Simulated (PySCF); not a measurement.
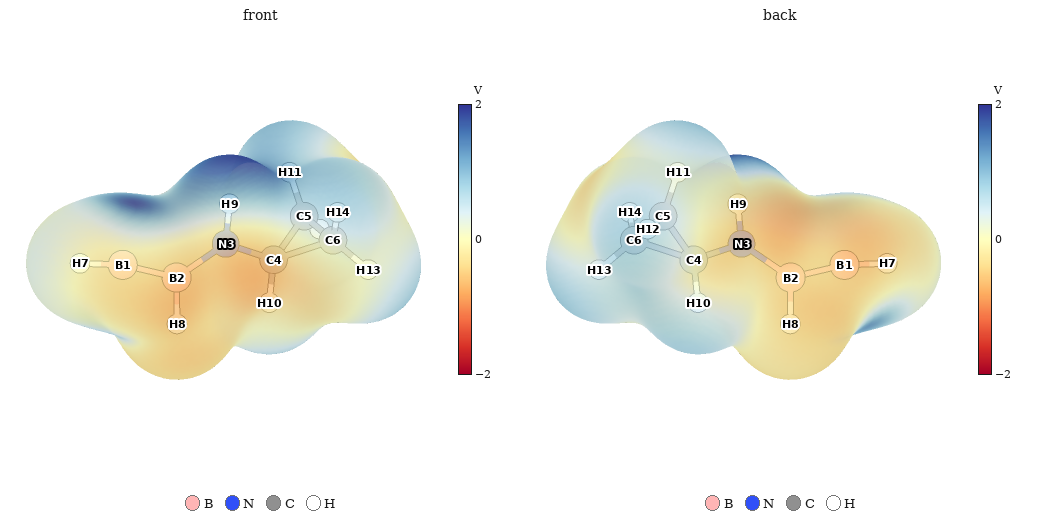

Figure. C$_{3}$H$_{8}$B$_{2}$N (SMILES [BH]BNC1CC1) (doublet). The electrostatic potential painted on the density surface at 0.002 e/bohr³, seen from the front and from behind; the colour scale runs from red (negative) to blue (positive).

Geometry: GFN2-xTB.

Level of theory: UKS B3LYP, pcH-1 on B C H N, non-relativistic, mean-field spin-orbit, GIAO in PySCF.

```csv
atom,x (Å),y (Å),z (Å)
B,3.1443,-0.8734,0.7717
B,1.8722,-0.5807,-0.0505
N,0.5777,-0.1522,0.3400
C,-0.5295,0.1039,-0.5022
C,-1.9303,-0.2029,-0.0457
C,-1.4853,1.2255,-0.1952
H,4.1832,-1.1307,1.2116
H,2.0023,-0.7422,-1.2251
H,0.3652,0.0111,1.3134
H,-0.2985,-0.0771,-1.5443
H,-2.0659,-0.5850,0.9555
H,-2.6326,-0.6023,-0.7607
H,-1.8816,1.8084,-1.0123
H,-1.3219,1.7972,0.7065
```

### Where is the surface potential most negative and most positive?

The most negative region (about −0.8 V, or −18 kcal/mol for a unit charge) lies over N3, the most positive (about +1.8 V, or +42 kcal/mol for a unit charge) over B1 and H9.

The PySCF run behind this (14 atoms in its input) took 36 s of wall time on one thread of Arm Neoverse V1, with a peak memory of 0.82 GiB. The host was shared with other jobs.
